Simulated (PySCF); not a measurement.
# HF/ANO-RCC-VDZP (sfX2C) run of TaSF3 (SMILES [F][Ta]([F])([F])=[S])

Aim: the vertical ionisation energy of TaSF3 at HF/ANO-RCC-VDZP (sfX2C), from 2 runs. 

Program for the calculation: PySCF 2.14.0.

### Step 1. The structure to begin with

TaSF3 has 5 atoms, charge 0, and is taken as a singlet. As SMILES, `[F][Ta]([F])([F])=[S]`. Geometry: a GFN2-xTB relaxation, a rough one for these elements and not checked as a minimum.

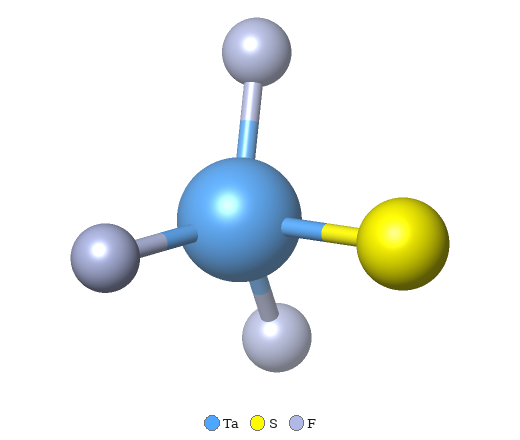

The structure, seen from a chosen angle (tantalum blue, sulfur yellow, fluorine light blue).

### Step 2. A single-point energy at HF/ANO-RCC-VDZP (sfX2C)

Input file job.py:

```python
from pyscf import gto

mol = gto.M(
    atom='''
Ta   0.000190   0.000920  -0.232280
S    0.011700  -0.018780   2.005450
F    1.809760   0.011980  -0.596790
F   -0.912900   1.569790  -0.577650
F   -0.908740  -1.563900  -0.598740
''',
    verbose=3,
    basis='ano-rcc-vdzp',
    max_memory=1860,
)

myscf = mol.RHF()
myscf = myscf.x2c()
myscf.conv_tol = 1e-10
myscf.kernel()
if not myscf.converged:
    myscf = myscf.newton().run(myscf.mo_coeff, myscf.mo_occ)

etot = myscf.e_tot
print(f'total energy: {etot:.8f} hartree')
```

On the command line:

```console
$ OMP_NUM_THREADS=1 python job.py
```

Log:

```text
converged SCF energy = -16299.1621511549
total energy: -16299.16215115 hartree
```

It took 90 s on 1 thread of Arm Neoverse V2, shared host; peak memory 0.5 GiB.

### Step 3. The doublet cation, same level

Input file start.xyz:

```xyz
5

Ta     0.000190     0.000920    -0.232280
S      0.011700    -0.018780     2.005450
F      1.809760     0.011980    -0.596790
F     -0.912900     1.569790    -0.577650
F     -0.908740    -1.563900    -0.598740
```

Input file calc.py:

```python
from pyscf import gto, scf

mol = gto.M(
    atom='start.xyz',
    spin=1,
    max_memory=1860,
    verbose=3,
    charge=1,
    basis='ano-rcc-vdzp',
)

mf = scf.UHF(mol)
mf = mf.x2c()
mf.conv_tol = 1e-10
mf.kernel()
if not mf.converged:
    mf = mf.newton().run(mf.mo_coeff, mf.mo_occ)

etot = mf.e_tot
print('Final energy', etot)
```

On the command line:

```console
$ OMP_NUM_THREADS=1 python calc.py
```

Log:

```text
converged SCF energy = -16298.819436521  <S^2> = 0.76665004  2S+1 = 2.0165813
Final energy -16298.819436520966
```

Wall time 1.7 min (1 thread of Arm Neoverse V2, shared host); peak memory 0.5 GiB.

### Step 4. Results

Level: HF/ANO-RCC-VDZP (sfX2C).

```
                                          quantity            value
                       singlet TaSF3: total energy  -16299.16215 Eh
                      singlet TaSF3: dipole moment           2.78 D
                        singlet TaSF3: HOMO energy        -10.73 eV
                        singlet TaSF3: LUMO energy          0.41 eV
                      singlet TaSF3: HOMO–LUMO gap         11.15 eV
                      doublet cation: total energy  -16298.81944 Eh
doublet cation: HOMO energy (highest over α and β)        -17.69 eV
 doublet cation: LUMO energy (lowest over α and β)         -8.39 eV
                              doublet cation: ⟨S²⟩            0.767
vertical ionisation energy (to the doublet cation)         9.326 eV
```

In words: Removing an electron at fixed nuclei costs 9.33 eV (215 kcal/mol). −ε(HOMO) before ionisation, 10.73 eV, is 1.41 eV above this ionisation energy. Mulliken charges (singlet TaSF3) run from -0.60 on F4 to +2.10 on Ta1.
